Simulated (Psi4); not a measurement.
# C2H5P (vinyl phosphine): CCSD/aug-cc-pVDZ

What is the vertical singlet–triplet gap of C2H5P (vinyl phosphine) at CCSD/aug-cc-pVDZ? 

Program for the calculation: Psi4 1.11.

## 1. Starting point

C2H5P has 8 atoms, charge 0, and is taken as a singlet. As SMILES, `C=CP`. The coordinates come from a GFN2-xTB relaxation. This is one conformer, not always the lowest.

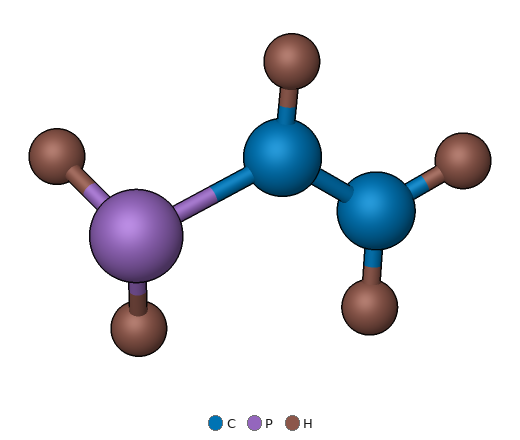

Viewed from a chosen angle; carbon blue, phosphorus purple, hydrogen brown.

## 2. The energy at CCSD/aug-cc-pVDZ

The input, calc.inp:

```
memory 1600 MB

molecule m {
  0 1
  C     -0.86339697     1.46786366    -1.59742329
  C     -0.55548499     0.64543596     0.74385289
  P      2.05473701    -1.30128431     1.83299655
  H      0.41080756     0.93917499    -3.09805480
  H     -2.40184190     2.70089106    -2.11148549
  H     -1.82524867     1.24001939     2.23666094
  H      2.63295541    -2.33630620    -0.51852195
  H      0.54747256    -3.35579455     2.51197514
  units bohr
  symmetry c1
}

set basis aug-cc-pVDZ
set puream true
set e_convergence 1e-09
set d_convergence 1e-08
set scf_type pk
set num_frozen_docc 7

e_tot, wfn = energy('ccsd', return_wfn=True)
```

On the command line:

```
psi4 -n 1 calc.inp calc.out
```

calc.out:

```text
[...]
  Running in c1 symmetry.
[...]
  Nuclear repulsion =   96.947607754211873
[...]
  Multiplicity = 1
[...]
  Nalpha       = 16
  Nbeta        = 16
[...]
    Number of basis functions: 118
[...]
   @RHF iter   1:  -419.23095239320622   -4.94973e-01   3.44350e-03 ADIIS/DIIS
[...]
   @RHF iter  12:  -419.35576769793221   -7.50333e-12   3.66424e-09 DIIS
[...]
    Orbital Energies [Eh]
    ---------------------
    Doubly Occupied:
       1A    -79.949035     2A    -11.248587     3A    -11.241208
       4A     -7.491287     5A     -5.385399     6A     -5.385219
       7A     -5.383656     8A     -1.057671     9A     -0.874962
      10A     -0.759156    11A     -0.637028    12A     -0.583480
      13A     -0.516250    14A     -0.483258    15A     -0.422245
      16A     -0.343563
[...]
  @RHF Final Energy:  -419.35576769793221
   => Energetics <=
    Nuclear Repulsion Energy =             96.9476077542118730
    One-Electron Energy =                -769.0827434872174990
    Two-Electron Energy =                 252.7793680350734178
    Total Energy =                       -419.3557676979322650
[...]
 Multipole Moments:
 ------------------------------------------------------------------------------------
     Multipole            Electronic (a.u.)      Nuclear  (a.u.)        Total (a.u.)
 ------------------------------------------------------------------------------------
 L = 1.  Multiply by 2.5417464519 to convert [e a0] to [Debye]
 Dipole X            :          2.5204800           -2.8431040           -0.3226241
 Dipole Y            :         -0.7865458            0.7544160           -0.0321299
 Dipole Z            :          2.6516767           -2.8912782           -0.2396015
 Magnitude           :                                                    0.4031470
[...]
      * MP2 total energy                      = -419.765808999447472
[...]
      * CCSD total energy                     = -419.810515976234512
[...]
```

Wall time 55 s (1 thread of Intel Xeon Platinum 8375C at 2.90GHz (Ice Lake), shared host); peak memory 1.5 GiB.

## 3. The triplet, same level

The input, job.py:

```python
import psi4

psi4.set_memory('1600 MB')
psi4.set_num_threads(1)
psi4.set_output_file('output.dat', False)

mol = psi4.geometry("""
0 3
C     -0.86339697     1.46786366    -1.59742329
C     -0.55548499     0.64543596     0.74385289
P      2.05473701    -1.30128431     1.83299655
H      0.41080756     0.93917499    -3.09805480
H     -2.40184190     2.70089106    -2.11148549
H     -1.82524867     1.24001939     2.23666094
H      2.63295541    -2.33630620    -0.51852195
H      0.54747256    -3.35579455     2.51197514
units bohr
symmetry c1
""")

psi4.set_options({
    'reference': 'uhf',
    'puream': True,
    'e_convergence': 1e-09,
    'd_convergence': 1e-08,
    'scf_type': 'pk',
    'num_frozen_docc': 7,
    'maxiter': 200,
})

e_tot, wfn = psi4.energy('ccsd/aug-cc-pVDZ', return_wfn=True)
print('E =', round(e_tot, 9))
```

On the command line:

```
python job.py
```

output.dat:

```text
[...]
  Running in c1 symmetry.
[...]
  Nuclear repulsion =   96.947607754211873
[...]
  Multiplicity = 3
[...]
  Nalpha       = 17
  Nbeta        = 15
[...]
    Number of basis functions: 118
[...]
   @UHF iter   1:  -418.92675064137757   -1.90772e-01   5.00932e-03 DIIS/ADIIS
[...]
   @UHF iter  19:  -419.23229630109654   -6.53699e-12   5.54790e-09 DIIS
[...]
   @S^2 Observed:                2.025277407E+00
[...]
    Orbital Energies [Eh]
    ---------------------
    Alpha Occupied:
       1A    -79.951549     2A    -11.241383     3A    -11.239100
       4A     -7.492828     5A     -5.386961     6A     -5.386006
       7A     -5.385536     8A     -1.111578     9A     -0.892571
      10A     -0.781650    11A     -0.649815    12A     -0.594702
      13A     -0.558299    14A     -0.512468    15A     -0.479203
      16A     -0.389727    17A     -0.237085
    Alpha Virtual:
      18A      0.035243    19A      0.048122    20A      0.049823
      21A      0.066011    22A      0.079499    23A      0.094202
      24A      0.100044    25A      0.112202    26A      0.126656
[...]
  @UHF Final Energy:  -419.23229630109654
   => Energetics <=
    Nuclear Repulsion Energy =             96.9476077542118730
    One-Electron Energy =                -768.8705950474435440
    Two-Electron Energy =                 252.6906909921351883
    Total Energy =                       -419.2322963010965395
  UHF NO Occupations:
  HONO-2 :   15  A 1.9956662
  HONO-1 :   16  A 1.0000000
[...]
 Multipole Moments:
 ------------------------------------------------------------------------------------
     Multipole            Electronic (a.u.)      Nuclear  (a.u.)        Total (a.u.)
 ------------------------------------------------------------------------------------
 L = 1.  Multiply by 2.5417464519 to convert [e a0] to [Debye]
 Dipole X            :          2.5078895           -2.8431040           -0.3352145
 Dipole Y            :         -0.7686999            0.7544160           -0.0142840
 Dipole Z            :          2.7353776           -2.8912782           -0.1559006
 Magnitude           :                                                    0.3699700
[...]
      * MP2 total energy                      = -419.598698651871757
[...]
      * CCSD total energy                     = -419.653838733523969
```

Standard output:

```text
E = -419.653838734
```

Run time: 2.7 min. Hardware: 1 thread of Intel Xeon Platinum 8375C at 2.90GHz (Ice Lake), shared host; peak memory 1.5 GiB.

## 4. Summary of results

At CCSD/aug-cc-pVDZ, 7 core orbitals frozen:

| quantity | value |
| --- | --- |
| singlet: total energy | -419.81052 Eh |
| singlet: HOMO energy (Hartree–Fock orbitals) | -9.35 eV |
| singlet: LUMO energy (Hartree–Fock orbitals) | 0.98 eV |
| singlet: HOMO–LUMO gap (Hartree–Fock orbitals) | 10.33 eV |
| singlet: correlation energy (7 core orbitals frozen) | -454.7 mEh |
| singlet: T1 diagnostic | 0.012 |
| triplet: total energy | -419.65384 Eh |
| triplet: HOMO energy (Hartree–Fock orbitals) (highest over α and β) | -6.45 eV |
| triplet: LUMO energy (Hartree–Fock orbitals) (lowest over α and β) | 0.44 eV |
| triplet: correlation energy (7 core orbitals frozen) | -421.5 mEh |
| triplet: ⟨S²⟩ of the reference determinant | 2.025 |
| triplet: T1 diagnostic | 0.042 |
| vertical energy of the triplet above the singlet | 4.263 eV |

What this shows: At this shape the triplet lies 4.26 eV (98 kcal/mol) above the singlet.
